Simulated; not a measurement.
# Electron bands of Ti₂CO₂ MXene monolayer

Ti₂CO₂ MXene monolayer, with a = 3.010 Å in the plane. These bands were computed with PBE (a plane-wave cutoff of 420 eV and 18 × 18 × 1 k-points). Zero is the top of the valence band.

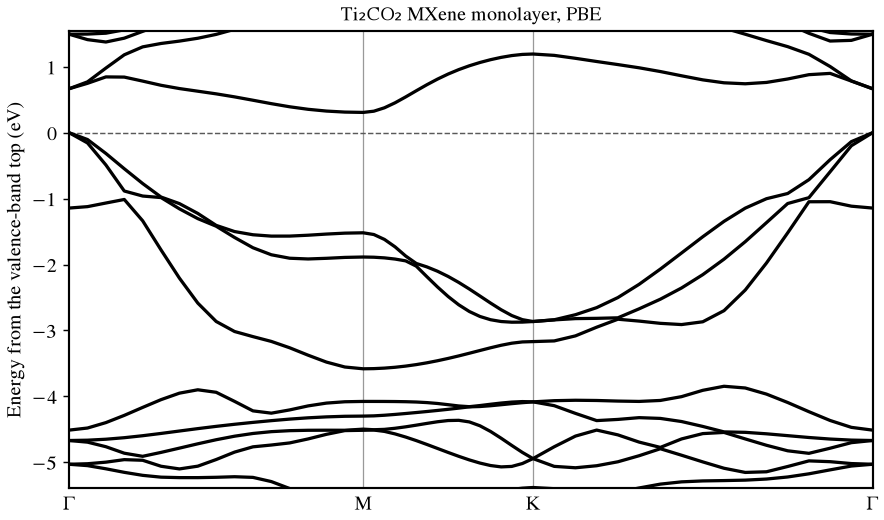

## Exercises

1. Where on the path is the highest filled state?
2. Where does the lowest empty state lie?
3. Is the gap on this path direct, and how large is it?

## Answers

1. At Γ.
2. At M.
3. Indirect, 0.31 eV; the smallest vertical gap is 0.67 eV.

PBE as a rule gives too small a gap, so the measured one is probably larger.

Run time: 70 s on 2 threads of Arm Neoverse N1, shared host (SCF, bands and DOS, PBE-D3(BJ), Ti2CO2, 5 atoms, k-mesh 18×18×1, cutoff 420 eV).
